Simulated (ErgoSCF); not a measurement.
# [BH2F2]− (SMILES F[BH2-]F): a first try and a second

Wanted: a single-point energy of [BH2F2]−, PBE/Ahlrichs VTZ.

The results are computed with ErgoSCF 3.8.

1 further run of the same task is left out (set aside as unsound or not needed).

**1. The structure to begin with**

[BH2F2]−: 5 atoms, total charge -1, spin state singlet. SMILES: `F[BH2-]F`. The coordinates come from a GFN2-xTB relaxation.

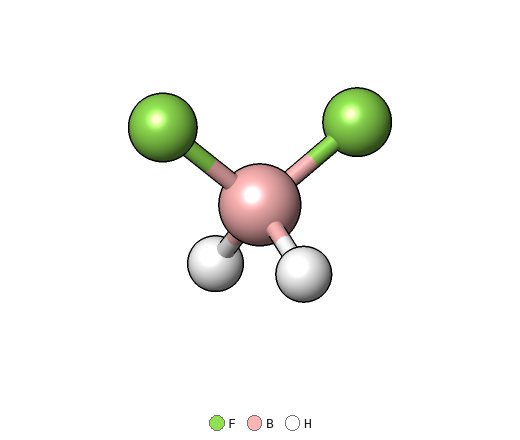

The structure, seen from a chosen angle (fluorine green, boron pink, hydrogen white).

**2. First attempt**

Contents of ergo.in:

```
# BF2H2, PBE
set_nthreads("env")
charge = -1
spin_polarization = 0
basis = "Ahlrichs-VTZ"
scf.convergence_threshold = 1e-06
scf.output_mulliken_pop = 1
tmpdir = "."
scf.use_diagonalization = 1
scf.max_number_of_iterations = 4
molecule_inline
F     -2.22415096     1.18013396     0.72410526
B      0.06336252     0.02696639    -0.10599474
F      0.77021457    -1.79019425     1.75115251
H     -0.32493841    -1.05841671    -2.11450905
H      1.71551227     1.64151060    -0.25475398
EOF
run "PBE"
```

Run with:

```sh
$ ergo ergo.in
```

Output:

```text
INMA ERGO version 3.8
INMA reading input from file ergo.in
INMA  charge := -1
INMA  spin_polarization := 0
INMA  basis := Ahlrichs-VTZ
INMA Basis really set to Ahlrichs-VTZ
INMA  convergence_threshold := 1e-06
INMA  output_mulliken_pop := 1
INMA  use_diagonalization := 1
INMA  max_number_of_iterations := 4
INMA F (charge=9.0) -2.224151 1.180134 0.724105
INMA B (charge=5.0) 0.063363 0.026966 -0.105995
INMA F (charge=9.0) 0.770215 -1.790194 1.751153
INMA H (charge=1.0) -0.324938 -1.058417 -2.114509
INMA H (charge=1.0) 1.715512 1.641511 -0.254754
INMA running PBE
INDF      This is a DFT calculation of type: PBE
INDF Weighted mixed functional:
INDF                      Pbex:    1.00000
INDF                      PBEC:    1.00000
INMA Running PBE
INSC SCF_general constructor, number of basis functions: 51
INSC Min internuclear distance:      2.31484 a.u.  =      1.22496 Angstrom
INSC Max internuclear distance:      4.34096 a.u.  =      2.29714 Angstrom
INSC Euclidean norm of overlap matrix =          5.71913330936  (acc 1.49e-08)
INSC Euclidean norm of invCholFactor after truncation =         13.08900517826
INSC Beginning of SCF cycle 1
INDF Grid for charge 9: 34 radial points, 5924 total, r=14.826495
INDF Grid for charge 5: 34 radial points, 6380 total, r=21.416048
INDF Grid for charge 1: 29 radial points, 2902 total, r=12.621360
INDF Generating Turbo grid Radint = 5e-09 AngInt: [ 6 29 ]
INDF Grid pruned from 24032 to 23336 grid points.
INDF Electrons:  26.0000480   2e-06: xc energy -21.181252 (serial)
INSC nuclearEnergy, energy_2el, energy = 65.473347, 132.793527, -141.148235
INSC Energy   1 =       -141.14823506013
INSC maxabs FDS-SDF is     12.1
INDE E_HOMO =          0.01179985289
INDE E_LUMO =          0.02544571104
INSC Beginning of SCF cycle 2
INDF Electrons:  26.0000802   3e-06: xc energy -30.128717 (serial)
INSC nuclearEnergy, energy_2el, energy = 65.473347, 193.680356, -217.027310
INSC Energy   2 =       -217.02731041718
INSC maxabs FDS-SDF is        2
INSC using DIIS to get combined Fock matrix, number of iters used for DIIS:  2
INDE E_HOMO =          0.38990909869
INDE E_LUMO =          0.44090270552
INSC Beginning of SCF cycle 3
INDF Electrons:  26.0001317   5e-06: xc energy -20.199256 (serial)
INSC nuclearEnergy, energy_2el, energy = 65.473347, 106.063104, -189.647154
INSC Energy   3 =       -189.64715365584  ( diff     27.380156761342960 )
INSC maxabs FDS-SDF is     1.88
INSC restarting DIIS because energy did not improve.
INSC mixing best Fock matrix so far with next one, stepLength =   0.400000
INDE E_HOMO =         -0.07154965685
INDE E_LUMO =          0.18975493185
INSC Beginning of SCF cycle 4
INDF Electrons:  26.0000370   1e-06: xc energy -26.635256 (serial)
INSC nuclearEnergy, energy_2el, energy = 65.473347, 165.136722, -225.463557
INSC Energy   4 =       -225.46355739308  ( diff     -8.436246975897348 )
INSC maxabs FDS-SDF is    0.427
TISC Main SCF loop took      2.14 usr cpu s       0.01 sys cpu s       2.15 wall s
INSC SCF: dipole_moment_x [atomic units] =       0.64017202
INSC SCF: dipole_moment_y [atomic units] =       0.26921537
INSC SCF: dipole_moment_z [atomic units] =      -1.08678495
INSC Sum of Mulliken charges (electrons):      26.0000000
INSC Mulliken charge of atom 0 =      -0.6927090
INSC Mulliken charge of atom 1 =       0.4280579
INSC Mulliken charge of atom 2 =      -0.6926593
INSC Mulliken charge of atom 3 =      -0.0214717
INSC Mulliken charge of atom 4 =      -0.0212179
INSC Sum of Mulliken atomic charges:      -1.0000000
```

Standard output:

```text
Inline main molecule with 5 atoms.
```

Run time: 2.9 s. Hardware: 1 thread of Intel Xeon at 2.50GHz (Skylake/Cascade Lake), shared host; peak memory 0.27 GiB.

**3. Reading the log**

No converged result was reached.

What is wrong: the iteration cap is too low for convergence. To mend it: raise the iteration cap from 4.

**4. The mended input**

Contents of job.ego:

```
# BF2H2
set_nthreads("env")
molecule_inline
F  -2.22415096 1.18013396 0.72410526
B  0.06336252 0.02696639 -0.10599474
F  0.77021457 -1.79019425 1.75115251
H  -0.32493841 -1.05841671 -2.11450905
H  1.71551227 1.64151060 -0.25475398
EOF
tmpdir = "."
charge = -1
scf.convergence_threshold = 1e-06
scf.max_number_of_iterations = 150
scf.output_mulliken_pop = 1
scf.use_diagonalization = 1
basis = "Ahlrichs-VTZ"
run "PBE"
```

Run with:

```sh
$ ergo < job.ego
```

Output:

```text
[...]
INDF Weighted mixed functional:
[...]
INSC Energy   1 =       -141.14823506013
[...]
INDE E_LUMO =          0.25243181992
[...]
INSC Energy  21 =       -225.69915184625  ( diff     -0.000000000001762 )
[...]
RESC CONVERGED after  21 iterations.
RESC FINAL ENERGY:       -225.69915184625
[...]
INSC SCF: dipole_moment_x [atomic units] =       0.29254653
INSC SCF: dipole_moment_y [atomic units] =       0.12327903
INSC SCF: dipole_moment_z [atomic units] =      -0.49556093
[...]
```

Run time: 12 s. Hardware: 1 thread of Intel Xeon at 2.50GHz (Skylake/Cascade Lake), shared host; peak memory 0.27 GiB.

**5. What came out**

Level: PBE/Ahlrichs VTZ.

```
    quantity          value
total energy  -225.69915 Eh
```
